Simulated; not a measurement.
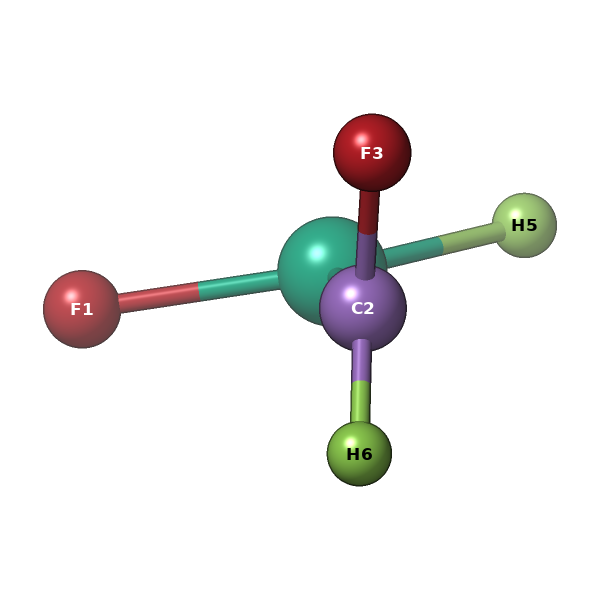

Al4 lies behind C2. The molecule seen nearly along the C2–Al4 bond, C2 in front. Atoms fade into the background with distance from the viewer. The species has charge +1 and is a spin singlet. The computed structure is the end point of a PBE0-D4/def2-TZVP optimisation. No frequency run is at hand to confirm it as a minimum.

Question: What is the torsion angle F3–C2–Al4–F1? The sign is positive where the front bond must turn clockwise to cover the back bond.

Answer: −99°, about perpendicular.

The PBE0-D4/def2-TZVP run behind this (6 atoms in its input) took 38 s on 2 threads of Intel Xeon Platinum 8488C. The host was shared with other jobs. The program was a development build.
